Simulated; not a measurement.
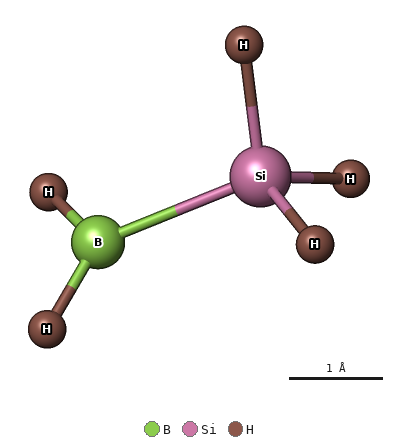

Figure 1. The structure (ball-and-stick view, seen at a tilt).

BSiH₅: single-point calculation

The run: single-point calculation of BSiH₅. Method and program: revPBE0/aug-pcseg-1, RKS, dispersion D4.

### The input
```yaml
crystal:
  periodic: [false, false, false]
  atoms:
    - {symbol: B, position_ang: [-0.051940, -1.179300, 0.210840]}
    - {symbol: Si, position_ang: [0.080360, 0.795000, -0.141960]}
    - {symbol: H, position_ang: [-1.134740, -1.680900, 0.296640]}
    - {symbol: H, position_ang: [0.897660, -1.892800, 0.341940]}
    - {symbol: H, position_ang: [-0.624740, 1.103100, -1.420660]}
    - {symbol: H, position_ang: [-0.632340, 1.526400, 0.946140]}
    - {symbol: H, position_ang: [1.465760, 1.328500, -0.232960]}
basis:
  gaussian:
    orbitals: aug-pcseg-1.json
    ghost_atoms: [{symbol: Li, position_ang: [-3.183450, 0.865850, -5.562670]}, {symbol: Br, position_ang: [-4.285990, 2.710690, -5.873680]}]
hamiltonian: {xc: {name: revPBE0}, dispersion: d4}
```

Launch command:
```bash
dft run run.yaml --threads 1 --pin off --max-ram 2610MiB --events-out events.jsonl --progress --plain --runs-dir runs
```

### Log
```
Functional definition: revPBE0
  name "revPBE0"
  parameter a = 0.25
  parameter kappa = 1.245
  parameter beta = 0.06672455060314922
  exchange = (1 - a)*pbe_x(kappa = kappa, mu = beta*pi^2/3) + a*exact_x
  correlation = pbe_c(beta = beta)
1286 factors; their error is unknown
mean field evaluation 1: about -8630.7658 eV, gradient 1.6e1 eV
mean field evaluation 2: about -8631.3658 eV, gradient 1.0e1 eV
mean field evaluation 4: about -8631.7622 eV, gradient 2.1e-1 eV
mean field evaluation 8: about -8631.7993 eV, gradient 7.4e-3 eV
mean field -8631.79934193 eV, -317.2127749723 hartree, gradient 7.3e-5 eV, S^2 0.000000; 0 other end points of the search recorded, 0 dependent functions left out
reference -8631.79940358 eV, -317.2127772378 hartree; 12, 12 occupied and 132, 132 virtual orbitals, 1286 factors
Total energy: -8632.00737451 eV, -317.2204200285 hartree
```

### Results in brief

| quantity | value |
| --- | --- |
| outcome | converged |
| total energy | −317.220420 hartree |
| SCF energy | −317.212777 hartree |
| dispersion energy | −0.007643 hartree |
| basis functions | 144 |
| SCF solution under orbital rotations | stable |
| hardware | 1 thread of Intel Xeon @ 2.70GHz, 189 GiB of memory available, shared host |
| wall time | 3.9 s |
| peak memory | 0.23 GiB |
